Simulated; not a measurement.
# Hf3Si2: a trial structure relaxed

Aim: relax a trial structure of Hf3Si2 and see where it ends.

Program: an electronic-structure code. Level of theory: DFT PBE, scalar-relativistic, plane waves, PAW. These are calculated values, not measurements.

**1. The structure to begin with**

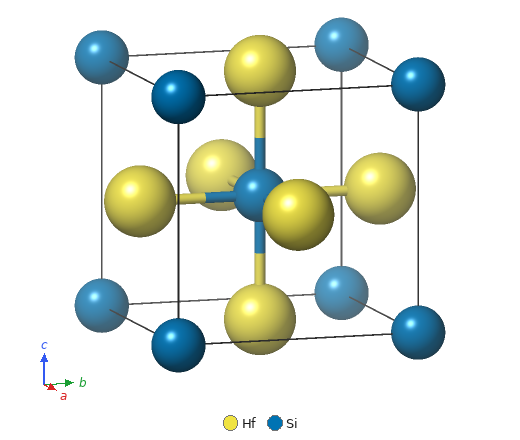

The starting structure, seen slightly off an axis (hafnium yellow, silicon blue). Atoms on the faces are drawn again on the opposite ones.

As a file:

```
Hf Si
1.0
     4.71974    0.00000    0.00000
     0.00000    4.71974    0.00000
     0.00000    0.00000    4.71974
Hf Si
3 2
Direct
  0.00000 0.50000 0.50000
  0.50000 0.00000 0.50000
  0.50000 0.50000 0.00000
  0.50000 0.50000 0.50000
  0.00000 0.00000 0.00000
```

The cell is invented: random cell by space group and Wyckoff sites (Pm-3m, No. 221). Lengths come from tabulated atomic sizes and are only a guess.

**2. A first look at the guess**

File input.yaml:

```yaml
crystal:
  lattice:
    - [4.71974186, 0.0, 0.0]
    - [0.0, 4.71974186, 0.0]
    - [0.0, 0.0, 4.71974186]
  atoms:
    - { symbol: Hf, position: [0.0, 0.5, 0.5] }
    - { symbol: Hf, position: [0.5, 0.0, 0.5] }
    - { symbol: Hf, position: [0.5, 0.5, 0.0] }
    - { symbol: Si, position: [0.5, 0.5, 0.5] }
    - { symbol: Si, position: [0.0, 0.0, 0.0] }
basis:
  ecutwfc: 420
kpoints:
  mp_grid: { grid: [4, 4, 4] }
hamiltonian:
  xc: pbe
scf:
  occupations: { method: gaussian, width: 0.1 }
  lower_state_search: "off"
output:
  forces: true
  stress: true
  eigenvalues: true
```

The run is started by

```
> dft run input.yaml --threads 1 --pin off --max-ram 2560MiB --backend cpu --events-out ev --progress --plain --runs-dir out
```

The log of the run (excerpt; [...] marks lines left out):

```text
[...]
SCF converged after 7 iterations
Free energy (F): -48433.645268 eV
[...]
E sigma→0 (E₀):  -48433.628862 eV
Entropy (-TS):   -0.032812 eV (-6.562 meV/atom)
Fermi energy:    15.386844 eV
[...]
--- Forces (eV/Å), atoms counted from 1 ---
  atom   1  Hf     0.00000000     0.00000000     0.00000000
  atom   2  Hf     0.00000000    -0.00000000    -0.00000000
  atom   3  Hf    -0.00000000    -0.00000000    -0.00000000
  atom   4  Si     0.00000000    -0.00000000    -0.00000000
  atom   5  Si    -0.00000000     0.00000000    -0.00000000
[...]
--- Stress (GPa, compression-positive) ---
        6.311211       0.000000       0.000000
        0.000000       6.311211       0.000000
        0.000000       0.000000       6.311211
  P = ⅓ Tr σ = 6.3112 GPa (63.112 kbar)
--- Band table (eV; the first three rows and the last of 10) ---
[...]
```

Wall time 2.6 s (1 thread of Arm Neoverse V2, shared host); peak memory 0.36 GiB.

Read-out: pressure 6.3 GPa, largest force 0.00 eV/Å, gap on this mesh none (metal). A cheap, loose relaxation comes first.

**3. A loose first relaxation**

input.yaml, as its differences from that of step 2:

```diff
@@ -24 +24,6 @@
   eigenvalues: true
+relax:
+  adjacent_minimum: "off"
+  f_tol: 0.04
+  max_steps: 70
+  cell: { stress_tol: 0.4 }
```

The run is started by

```
> dft run input.yaml --threads 1 --pin off --max-ram 2560MiB --backend cpu --events-out ev --progress --plain --runs-dir out
```

The log of the run:

```text
Warning: RAYON_NUM_THREADS=1 ignored (pool sized by the plan → 1); use --threads N
Engine: dft, aarch64-unknown-linux-gnu
Pseudopotentials: kind: paw
Pseudopotential: Hf, paw, valence charge 26, recommended cutoff 420 eV (normal), Hf.paw
Pseudopotential: Si, paw, valence charge 4, recommended cutoff 420 eV (normal), Si.paw
Functional definition: PBE
  parameter kappa = 0.804
  parameter beta = 0.06672455060314922
  exchange = pbe_x(kappa = kappa, mu = beta*pi^2/3)
  correlation = pbe_c(beta = beta)
Crystal: 5 atoms, lattice volume = 105.137 Å³
Basis set: ecut = 420 eV, 2103 PW (Γ), exchange–correlation on 64×64×64 points (8 copies of the dense FFT grid, shifted against one another)
Bands: 52, of which v1, the nominal top of the filled ones, is band 43 counted from 1 (42 counted from 0)
Symmetry: 48 space group operations
Space group: Pm-3m (ITA 221), of the structure as read, at distance tolerance 4.7e-5 Å
k-points: 10 of 64
Non-local potential: Hf, projectors of the file, l = 0: 3, l = 1: 2, l = 2: 2, l = 3: 3
Non-local potential: Si, projectors of the file, l = 0: 2, l = 1: 2, l = 2: 2
PAW form: soft (Blöchl's): semilocal exchange-correlation on the pseudo side does not see the compensation charge
PAW one-centre angular grid: Hf, 590 points (default); XC on 64 Gauss nodes
PAW one-centre angular grid: Si, 110 points (default); XC on 64 Gauss nodes
Initial density: superposition of atomic densities (neutral atoms: chi_scale 0, normalization atom), corrected by the library's trained network
Initial wavefunctions: pseudopotential atomic-orbital guess
Functional: x = pbe(κ = 0.804, μ = 0.2195149727645171), c = pbe(β = 0.06672455060314922)
SCF iter   1: F=—  HF=-48433.660878 eV  |F-HF|=—  |Δ(HF+E_count)|=         —  Δρ=5.41e-3  dr2=5.64e-2  ethr=1.77e-3  ⟨swp⟩=5.3  Hψ=1674  notcnv=0
preconditioner: auto → Kerker (q_TF=auto, 2.638 Å⁻¹)  [metal: Δε(μ)=0.077 eV  Ē_g=16.238 eV  σ=0.100 eV  W_gap=0.38  n_scr=26 (ndim 8)  ℏωp=32.4 eV  f_vac=0.000  D(μ)=5.54/eV (n_scr^D=56)]
SCF iter   2: F=—  HF=-48433.650635 eV  |F-HF|=—  |Δ(HF+E_count)|=   1.02e-2  Δρ=3.07e-3  dr2=1.96e-2  ethr=6.56e-5  ⟨swp⟩=1.6  Hψ=630  notcnv=0
SCF iter   3: F=—  HF=-48433.646125 eV  |F-HF|=—  |Δ(HF+E_count)|=   4.51e-3  Δρ=7.81e-4  dr2=9.30e-4  ethr=2.27e-5  ⟨swp⟩=2.5  Hψ=848  notcnv=0
SCF iter   4: F=—  HF=-48433.645240 eV  |F-HF|=—  |Δ(HF+E_count)|=   8.85e-4  Δρ=4.82e-4  dr2=4.23e-4  ethr=1.08e-6  ⟨swp⟩=2.0  Hψ=924  notcnv=0
SCF iter   5: F=—  HF=-48433.645150 eV  |F-HF|=—  |Δ(HF+E_count)|=   8.95e-5  Δρ=1.24e-4  dr2=2.02e-5  ethr=4.91e-7  ⟨swp⟩=2.6  Hψ=777  notcnv=0
SCF iter   6: F=—  HF=-48433.645268 eV  |F-HF|=—  |Δ(HF+E_count)|=   1.18e-4  Δρ=4.04e-5  dr2=1.87e-6  ethr=2.35e-8  ⟨swp⟩=2.0  Hψ=924  notcnv=0
SCF iter   7: F=-48433.645268 eV  HF=-48433.645268 eV  |F-HF|=8.56e-9  |Δ(HF+E_count)|=   3.13e-7  Δρ=7.33e-6  dr2=5.60e-8  ethr=1.16e-10  ⟨swp⟩=8.7  Hψ=2633  notcnv=0
SCF 1 converged in 7 iterations: F = -48433.645268 eV  dr2 = 5.60e-8
relax step   1: F+E_penalty+E_count = -48433.64526816 eV  Δ(F+E_penalty+E_count) = +0.000e0 eV  max|allowed force component| = 3.253e-28 eV/Å  Δτ_max = 0.0000 Å  P = +6.311 GPa  Ω = 105.137 Å³  (7 SCF iters, dr2 threshold 1.00e-7 eV, accepted)
Crystal: 5 atoms, lattice volume = 112.933 Å³
Basis set: ecut = 420 eV, 2205 PW (Γ), exchange–correlation on 64×64×64 points (8 copies of the dense FFT grid, shifted against one another)
Initial density: handed on by an earlier stage of this run
Initial wavefunctions: those handed on with the density
iter 1 solved again at ethr=1.91e-4 eV; its pass at ethr=3.10e-3 eV (dr2=1.65e-1 eV) is discarded
SCF iter   1: F=—  HF=-48433.810062 eV  |F-HF|=—  |Δ(HF+E_count)|=         —  Δρ=6.04e-3  dr2=1.66e-1  ethr=1.91e-4  ⟨swp⟩=1.1  Hψ=2309  notcnv=0
preconditioner: auto → Kerker (q_TF=auto, 2.607 Å⁻¹)  [metal: Δε(μ)=0.065 eV  Ē_g=11.368 eV  σ=0.100 eV  W_gap=0.35  n_scr=32 (ndim 8)  ℏωp=27.5 eV  f_vac=0.000  D(μ)=7.97/eV (n_scr^D=80)]
SCF iter   2: F=—  HF=-48433.784620 eV  |F-HF|=—  |Δ(HF+E_count)|=   2.54e-2  Δρ=3.53e-3  dr2=6.34e-2  ethr=1.91e-4  ⟨swp⟩=1.6  Hψ=531  notcnv=0
SCF iter   3: F=—  HF=-48433.775454 eV  |F-HF|=—  |Δ(HF+E_count)|=   9.17e-3  Δρ=1.32e-3  dr2=2.55e-3  ethr=7.37e-5  ⟨swp⟩=2.0  Hψ=827  notcnv=0
SCF iter   4: F=—  HF=-48433.769517 eV  |F-HF|=—  |Δ(HF+E_count)|=   5.94e-3  Δρ=6.03e-4  dr2=5.83e-4  ethr=2.96e-6  ⟨swp⟩=2.1  Hψ=1044  notcnv=0
SCF iter   5: F=—  HF=-48433.769289 eV  |F-HF|=—  |Δ(HF+E_count)|=   2.27e-4  Δρ=2.28e-4  dr2=5.86e-5  ethr=6.78e-7  ⟨swp⟩=2.8  Hψ=1054  notcnv=0
SCF iter   6: F=—  HF=-48433.769309 eV  |F-HF|=—  |Δ(HF+E_count)|=   1.92e-5  Δρ=7.32e-5  dr2=8.01e-6  ethr=6.81e-8  ⟨swp⟩=2.0  Hψ=934  notcnv=0
SCF iter   7: F=—  HF=-48433.769295 eV  |F-HF|=—  |Δ(HF+E_count)|=   1.41e-5  Δρ=2.05e-5  dr2=4.82e-7  ethr=5.81e-10  ⟨swp⟩=8.1  Hψ=2943  notcnv=0
SCF iter   8: F=-48433.769293 eV  HF=-48433.769293 eV  |F-HF|=8.16e-9  |Δ(HF+E_count)|=   1.42e-6  Δρ=5.20e-6  dr2=3.10e-8  ethr=5.61e-10  ⟨swp⟩=5.3  Hψ=2096  notcnv=0
SCF 2 converged in 8 iterations: F = -48433.769293 eV  dr2 = 3.10e-8
relax step   2: F+E_penalty+E_count = -48433.76929311 eV  Δ(F+E_penalty+E_count) = -1.240e-1 eV  max|allowed force component| = 2.206e-29 eV/Å  Δτ_max = 0.0000 Å  P = -0.706 GPa  Ω = 112.933 Å³  energy of the carried Pulay correction = -1.864e-3 eV  (8 SCF iters, dr2 threshold 5.00e-7 eV, accepted)
Crystal: 5 atoms, lattice volume = 112.097 Å³
Basis set: ecut = 420 eV, 2109 PW (Γ), exchange–correlation on 64×64×64 points (8 copies of the dense FFT grid, shifted against one another)
iter 1 solved again at ethr=1.97e-6 eV; its pass at ethr=3.10e-3 eV (dr2=1.70e-3 eV) is discarded
SCF iter   1: F=—  HF=-48433.771806 eV  |F-HF|=—  |Δ(HF+E_count)|=         —  Δρ=6.07e-4  dr2=1.63e-3  ethr=1.97e-6  ⟨swp⟩=2.0  Hψ=2177  notcnv=0
preconditioner: auto → Kerker (q_TF=auto, 2.610 Å⁻¹)  [metal: Δε(μ)=0.057 eV  Ē_g=11.361 eV  σ=0.100 eV  W_gap=0.31  n_scr=32 (ndim 8)  ℏωp=27.6 eV  f_vac=0.000  D(μ)=8.42/eV (n_scr^D=92)]
SCF iter   2: F=—  HF=-48433.771558 eV  |F-HF|=—  |Δ(HF+E_count)|=   2.48e-4  Δρ=3.64e-4  dr2=6.42e-4  ethr=1.90e-6  ⟨swp⟩=1.6  Hψ=532  notcnv=0
SCF iter   3: F=—  HF=-48433.771411 eV  |F-HF|=—  |Δ(HF+E_count)|=   1.47e-4  Δρ=6.50e-5  dr2=6.48e-6  ethr=7.46e-7  ⟨swp⟩=2.0  Hψ=616  notcnv=0
SCF iter   4: F=—  HF=-48433.771520 eV  |F-HF|=—  |Δ(HF+E_count)|=   1.09e-4  Δρ=5.37e-5  dr2=3.63e-6  ethr=5.81e-10  ⟨swp⟩=8.5  Hψ=2824  notcnv=0
SCF iter   5: F=—  HF=-48433.771518 eV  |F-HF|=—  |Δ(HF+E_count)|=   2.32e-6  Δρ=2.01e-5  dr2=7.16e-7  ethr=4.22e-9  ⟨swp⟩=2.0  Hψ=936  notcnv=0
SCF iter   6: F=-48433.771517 eV  HF=-48433.771518 eV  |F-HF|=5.60e-8  |Δ(HF+E_count)|=   2.88e-7  Δρ=4.76e-6  dr2=3.84e-8  ethr=5.81e-10  ⟨swp⟩=4.9  Hψ=1948  notcnv=0
SCF 3 converged in 6 iterations: F = -48433.771517 eV  dr2 = 3.84e-8
relax step   3: F+E_penalty+E_count = -48433.77151749 eV  Δ(F+E_penalty+E_count) = -2.224e-3 eV  max|allowed force component| = 3.518e-29 eV/Å  Δτ_max = 0.0000 Å  P = -0.067 GPa  Ω = 112.097 Å³  energy of the carried Pulay correction = -1.670e-3 eV  (6 SCF iters, dr2 threshold 5.00e-7 eV, accepted)
Basis set: ecut = 420 eV, 2109 PW (Γ), exchange–correlation on 72×72×72 points (8 copies of the dense FFT grid, shifted against one another)
Initial wavefunctions: pseudopotential atomic-orbital guess (no wavefunctions were taken with the density)
iter 1 solved again at ethr=9.73e-8 eV; its pass at ethr=3.10e-3 eV (dr2=8.36e-5 eV) is discarded
SCF iter   1: F=—  HF=-48433.773362 eV  |F-HF|=—  |Δ(HF+E_count)|=         —  Δρ=7.68e-5  dr2=9.59e-7  ethr=9.73e-8  ⟨swp⟩=3.0  Hψ=3047  notcnv=0
preconditioner: auto → Kerker (q_TF=auto, 2.610 Å⁻¹)  [metal: Δε(μ)=0.057 eV  Ē_g=11.362 eV  σ=0.100 eV  W_gap=0.31  n_scr=32 (ndim 8)  ℏωp=27.6 eV  f_vac=0.000  D(μ)=8.37/eV (n_scr^D=80)]
SCF iter   2: F=—  HF=-48433.773309 eV  |F-HF|=—  |Δ(HF+E_count)|=   5.27e-5  Δρ=4.59e-5  dr2=8.54e-7  ethr=1.12e-9  ⟨swp⟩=2.5  Hψ=1053  notcnv=0
SCF iter   3: F=—  HF=-48433.773309 eV  |F-HF|=—  |Δ(HF+E_count)|=   1.07e-7  Δρ=2.79e-5  dr2=2.34e-7  ethr=9.93e-10  ⟨swp⟩=2.1  Hψ=872  notcnv=0
SCF iter   4: F=—  HF=-48433.773310 eV  |F-HF|=—  |Δ(HF+E_count)|=   2.33e-7  Δρ=2.71e-6  dr2=7.70e-9  ethr=2.72e-10  ⟨swp⟩=2.9  Hψ=965  notcnv=0
SCF iter   5: F=-48433.773310 eV  HF=-48433.773310 eV  |F-HF|=7.35e-10  |Δ(HF+E_count)|=   1.51e-9  Δρ=7.68e-7  dr2=8.48e-10  ethr=3.72e-12  ⟨swp⟩=5.1  Hψ=2024  notcnv=0
SCF 4 converged in 5 iterations: F = -48433.773310 eV  dr2 = 8.48e-10
relax step   4: F+E_penalty+E_count = -48433.77330972 eV  Δ(F+E_penalty+E_count) = -1.792e-3 eV  max|allowed force component| = 1.375e-29 eV/Å  Δτ_max = 0.0000 Å  P = -0.059 GPa  Ω = 112.097 Å³  stress off target by 5.94e-2 GPa  SCF on the basis re-selected at this cell (its energy is not comparable with the rows above)  (5 SCF iters)
basis re-selected at this cell: Δ(F+E_penalty+E_count) = -1.792e-3 eV, ΔP = +0.008 GPa vs the last step (what re-selecting the basis moved, of the pressure what is left beyond the Pulay correction that the steps carried, after the strain that the cell walked since its last selection, with what the two solves' SCF thresholds leave and, on support functions, any second-order correction that the steps lacked; it is no measure of the basis error at this ecutwfc). The dense FFT grid was sized anew with the basis: this SCF ran on 36×36×36 points, the steps before it on 32×32×32, so part of this shift can come from that change (see relax.cell in the input reference). This SCF's stress stands 5.94e-2 GPa from its target on what of the cell is left free (relax.cell.stress_tol is 4.00e-1 GPa) and its largest allowed force component is 1.38e-29 eV/Å (relax.f_tol is 4.00e-2 eV/Å): within both
SCF converged after 5 iterations
Free energy (F): -48433.773310 eV
Harris-Foulkes:  -48433.773310 eV  (|F-HF|=7.35e-10)
Internal energy: -48433.731484 eV  (E = F + TS)
E sigma→0 (E₀):  -48433.752397 eV
Entropy (-TS):   -0.041826 eV (-8.365 meV/atom)
Fermi energy:    14.303803 eV
--- Per-component energies (eV) ---
  E_band       = -301.387432
  E_kinetic    = 1348.202282
  E_local      = -19372.713271  (includes V_loc(G=0)·N_el)
  E_nonlocal   = -3681.234698
  E_hartree    = 9011.662453
  E_xc         = -1007.988372
  E_vxc        = -888.835153  (∫ρ·V_xc dr)
  E_paw        = -21805.501983  (= ΣΔE_a)
  E_vpaw       = 4269.869775  (= ΣTr[D̂ρ^β])
  E_aug_tail   = 0.000010  (compensation charges beyond the density's cutoff)
  E_ewald      = -12926.157903
  E_smearing   = -0.041826  (= −TS)
  E_closure    = -0.000000  (closes the sum)
  Σ components = -48433.773310   (vs F -48433.773310, Δ=0.00e0)
--- Forces (eV/Å), atoms counted from 1 ---
  atom   1  Hf     0.00000000     0.00000000     0.00000000
  atom   2  Hf    -0.00000000     0.00000000    -0.00000000
  atom   3  Hf     0.00000000     0.00000000     0.00000000
  atom   4  Si    -0.00000000    -0.00000000    -0.00000000
  atom   5  Si     0.00000000    -0.00000000    -0.00000000
  max |Σ_I F_I| component: 1.56e-29 eV/Å
--- Stress (GPa, compression-positive) ---
       -0.059424      -0.000000      -0.000000
       -0.000000      -0.059424      -0.000000
       -0.000000      -0.000000      -0.059424
  P = ⅓ Tr σ = -0.0594 GPa (-0.594 kbar)
--- Band table (eV; the first three rows and the last of 10) ---
  k-point 0: bands = ["-48.1850", "-48.1618", "-48.1618", "-17.0133", "-17.0133", "-17.0133", "-16.8339", "-16.8339", "-16.8339", "-16.7307", "-16.7307", "-16.7307", "1.7945", "1.7945", "1.7945", "1.8040", "1.8040", "1.8040", "1.8479", "1.8614", "1.8614", "1.8614", "1.8669", "1.8669", "1.8669", "1.8779", "1.8779", "1.8865", "1.8865", "1.8865", "1.8981", "1.8981", "1.8981", "3.8225", "6.5511", "12.2487", "12.2487", "12.2487", "12.3799", "12.3799", "12.4348", "12.4348", "12.4348", "14.4867", "15.1632", "15.1632", "15.1632", "15.9226", "15.9226", "16.1509", "16.1509", "16.1509"]
  k-point 1: bands = ["-48.1820", "-48.1646", "-48.1618", "-16.9913", "-16.9913", "-16.9774", "-16.8411", "-16.8411", "-16.8354", "-16.7778", "-16.7462", "-16.7462", "1.7940", "1.7962", "1.7962", "1.8030", "1.8030", "1.8043", "1.8515", "1.8600", "1.8637", "1.8637", "1.8680", "1.8680", "1.8681", "1.8738", "1.8772", "1.8779", "1.8860", "1.8860", "1.8949", "1.8949", "1.8954", "4.2715", "6.6805", "10.6097", "12.1428", "12.1428", "12.2375", "12.2668", "12.2668", "12.4033", "12.9207", "13.7315", "15.2312", "15.2312", "15.7116", "15.7355", "15.9564", "17.0255", "17.0255", "17.6001"]
  k-point 2: bands = ["-48.1773", "-48.1692", "-48.1618", "-16.9622", "-16.9622", "-16.8852", "-16.8812", "-16.8556", "-16.8556", "-16.8369", "-16.7615", "-16.7615", "1.7936", "1.7998", "1.7998", "1.8000", "1.8000", "1.8045", "1.8574", "1.8578", "1.8646", "1.8646", "1.8674", "1.8697", "1.8704", "1.8722", "1.8722", "1.8779", "1.8842", "1.8842", "1.8914", "1.8914", "1.8923", "4.9252", "6.6005", "10.3450", "10.3984", "12.0719", "12.0719", "12.0963", "12.0963", "12.5901", "13.8762", "14.9582", "14.9676", "15.3164", "15.3490", "15.3490", "15.7774", "16.1879", "18.3279", "18.3279"]
  k-point 9: bands = ["-48.1692", "-48.1692", "-48.1692", "-17.1705", "-16.9683", "-16.9683", "-16.9683", "-16.7465", "-16.7465", "-16.7465", "-16.7355", "-16.7355", "1.7939", "1.7939", "1.7939", "1.8055", "1.8055", "1.8055", "1.8184", "1.8569", "1.8569", "1.8569", "1.8577", "1.8577", "1.8746", "1.8746", "1.8746", "1.8877", "1.8877", "1.8962", "1.9059", "1.9059", "1.9059", "7.0372", "7.5127", "8.8657", "8.8657", "8.8657", "11.9830", "11.9830", "11.9830", "14.4178", "14.4178", "14.4178", "14.8919", "14.8919", "14.8919", "15.8910", "16.9205", "16.9205", "18.6910", "18.6910"]
--- Relaxed structure (3 steps of the walk, 3 accepted, 1 SCFs on fresh bases) ---
  F+E_penalty+E_count = -48433.77330972 eV   max|allowed force component| = 1.375e-29 eV/Å   (the final SCF, on the basis selected at the relaxed cell)
  cell:  # Å, volume = 112.0967 Å³
    - [4.821670789346402, 0.0, 3.851859888774472e-34]
    - [0.0, 4.821670789346402, 0.0]
    - [1.2839532962581571e-33, 0.0, 4.821670789346402]
  atoms:
    - { symbol: Hf, position: [-1.469009959751044e-33, 0.5, 0.5] }
    - { symbol: Hf, position: [0.5, 6.8009720358852785e-34, 0.5] }
    - { symbol: Hf, position: [0.5, 0.5, 1.6322332886127665e-35] }
    - { symbol: Si, position: [0.5, 0.5, 0.5] }
    - { symbol: Si, position: [6.528933154446052e-34, -1.3601944071770358e-34, -3.8085443400967626e-35] }
```

Wall time 12 s (1 thread of Arm Neoverse V2, shared host); peak memory 0.38 GiB.

The steps of the relaxation:

| step | E - E(step 1) (eV/cell) | largest force component (eV/Å) | pressure (GPa) | volume (Å³) |
| --- | --- | --- | --- | --- |
| 1 | 0.0000 | 0.0000 | 6.31 | 105.14 |
| 2 | -0.1240 | 0.0000 | -0.71 | 112.93 |
| 3 | -0.1262 | 0.0000 | -0.07 | 112.10 |
| 4 | -0.1280 | 0.0000 | -0.06 | 112.10 |

Step 1 is the start. Step 4 repeats the geometry before it on a plane-wave basis chosen anew for that cell, so its energy need not be comparable with the rows above.

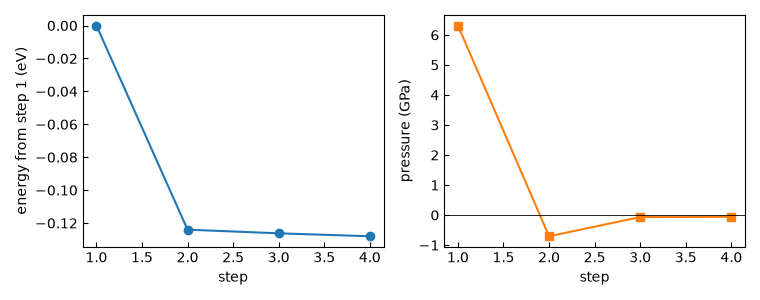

Energy and pressure along the relaxation.

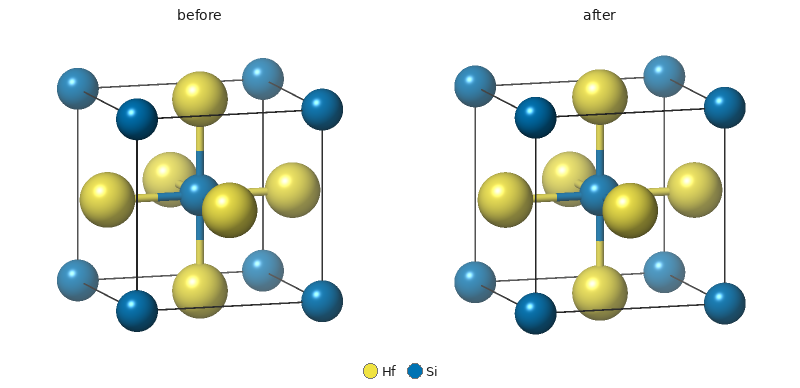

The structure before (left) and after (right) the relaxation, drawn at the same scale.

|  | before | after | change |
| --- | --- | --- | --- |
| a (Å) | 4.720 | 4.822 | +2.2 % |
| b (Å) | 4.720 | 4.822 | +2.2 % |
| c (Å) | 4.720 | 4.822 | +2.2 % |
| volume (Å³/atom) | 21.03 | 22.42 | +6.6 % |
| shortest distance (Å) | 2.360 | 2.411 | +2.2 % |
| space group (0.01 Å) | Pm-3m | Pm-3m | same |

The run keeps the 48 symmetry operations of the start, so it could not have lowered the symmetry.

(Continued in part 2 of 2.)
